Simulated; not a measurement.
# CHClSiSn (SMILES Cl[Si]1=[Sn]=[CH]1): what the fields show

The calculation's input:

```
crystal:
  periodic: [false, false, false]
  atoms:
    - {symbol: C, position_ang: [0.100035, -0.223236, -0.646608]}
    - {symbol: Cl, position_ang: [0.032222, -1.066568, 2.683854]}
    - {symbol: Si, position_ang: [-0.472607, -1.237029, 0.657357]}
    - {symbol: Sn, position_ang: [-1.207903, -1.607535, -1.750061]}
    - {symbol: H, position_ang: [0.720063, 0.627410, -0.974814]}
basis:
  gaussian:
    orbitals: def2-TZVPD
hamiltonian:
  xc: {name: PBE0}
output:
  forces: true
  orbitals: {seedname: orbitals}
```

Command:

```sh
dft run input.yaml --threads 2 --pin off --max-ram 4350MiB --events-out events.jsonl --progress --plain --runs-dir runs
```

Geometry: PBE-D3(BJ)/def2-SVP; core potentials replace the inner electrons of Sn.

The calculation used isolated molecule in a Gaussian basis; Kohn-Sham density functional theory, functional PBE0.

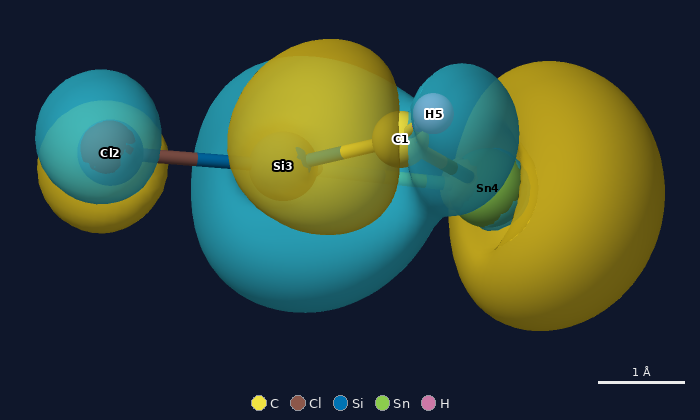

Figure 1. One frontier orbital at ±0.08 Å⁻³ᐟ² (yellow and cyan are the two phases), seen from one side.

Which orbital is it: HOMO or LUMO?

Answer. The HOMO, at −6.59 eV. Its weight (Hirshfeld) is mainly on Sn4 (about 40 %), Si3 (about 30 %), C1 (about 20 %) and Cl2 (about 10 %); it is symmetric in the molecular plane (an in-plane orbital: σ, lone-pair or in-plane π type).

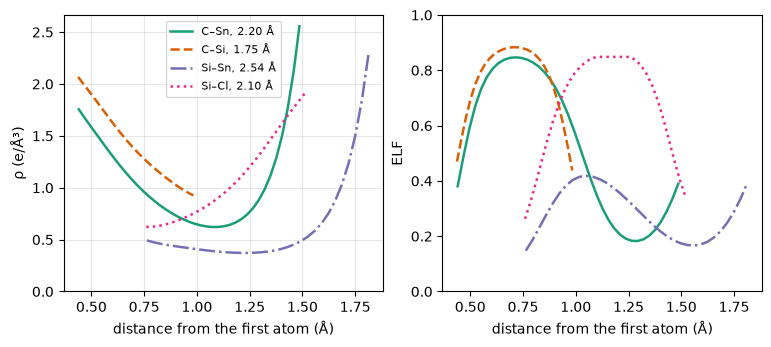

Figure 2. Electron density and electron localisation function along straight lines between neighbouring atoms. The curves leave out the atomic cores.

Compare the contacts.

Answer. C–Sn (2.20 Å): ρ at the midpoint is about 0.62 e/Å³; the ELF peaks at about 0.85 in the valence shell of C, 0.7 Å from its nucleus, and drops to about 0.20 between the two atoms.
C–Si (1.75 Å): the density is about 1.1 e/Å³ at the midpoint; the ELF peaks at about 0.90 between the atoms: a covalent bond.
Si–Sn (2.54 Å): the density is about 0.37 e/Å³ at the midpoint; the ELF is about 0.30 at the midpoint.
Si–Cl (2.10 Å): ρ at the midpoint is about 0.83 e/Å³; the ELF peaks at about 0.85 between the atoms, as expected for a shared but strongly polarised pair.

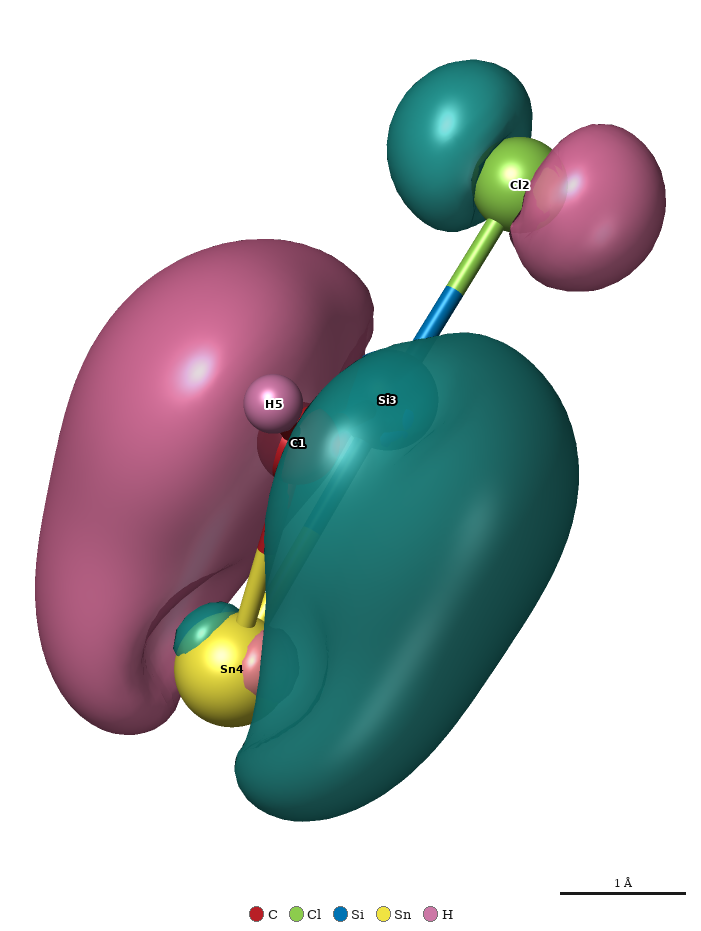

Figure 3. The HOMO−1 at ±0.08 Å⁻³ᐟ² (teal and pink are the two phases), seen at an oblique angle.

Where does this orbital lie, and at what energy?

Answer. It lies mainly on C1 (about 40 %), Si3 (about 25 %) and Sn4 (about 25 %); it changes sign across the molecular plane (π type); π-bonding across C1–Si3, C1–Sn4 and Si3–Sn4. Its energy is −7.11 eV.

The run behind this (5 atoms in its input) took 5.1 s on 2 threads of Intel Xeon 6975P-C (Granite Rapids). The host was shared, and the program was a development build.
